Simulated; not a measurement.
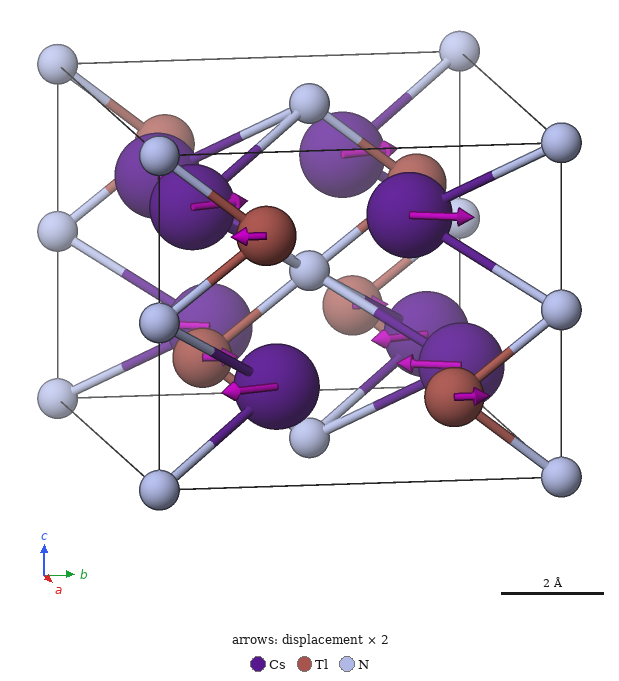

A relaxation of a crystal of Cs₂TlN (built on the K2SbAu-63 type type). The starting structure is drawn; purple arrows show the displacements (the part carried along by the change of the cell is left out), 2 times their true length.

A ball-and-stick model of the conventional cell (2 times the calculation's cell), seen slightly off an axis. Lengths and directions refer to the drawn axes.

Method: DFT, PBEsol, plane waves, PAW. (plane-wave cutoff 420 eV; k-point mesh 4 × 4 × 4; occupations fermi dirac; smearing width 0.03 eV; no spin polarisation; cell and atoms relaxed; force threshold 0.01 eV/Å; at most 120 steps)

Atoms of which element are displaced furthest, and by how much?

Answer. Caesium: up to 0.66 Å, against 0.37 Å for thallium.

Describe the change and its energy.

Answer. After 10 accepted moves (12 points after the start) the energy has fallen by 534 meV per atom. Largest force component: 2.6 eV/Å at the start, 0.0018 eV/Å at the end. The pressure goes from −2.75 to 0.01 GPa. At 2 points the geometry stayed and the basis and grid were re-selected for the new cell (energy shift of 1.5 meV per atom at most each time). The largest moves relative to the cell, 0.66 Å, are those of Cs atoms. By element the largest moves are Cs 0.66 Å, Tl 0.37 Å. N stays in place. Cell: a 10.777 → 11.853 Å (+10.0 %), b 8.084 → 6.897 Å (−14.7 %), c 6.704 → 6.880 Å (+2.6 %). Volume −3.7 %. Some distances before and after: Cs–N 3.675 → 2.992 Å, N–Tl 2.728 → 2.262 Å, Cs–Cs 3.675 → 3.531 Å. Among the angles between lasting bonds that change: Cs–N–Cs 60.0° → 72.3°, Cs–N–Cs 120.0° → 107.7°. The space group stays Cmcm (No. 63). Cost: 61 s on 4 threads of Arm Neoverse V1, on a shared host, peak memory 0.83 GiB.
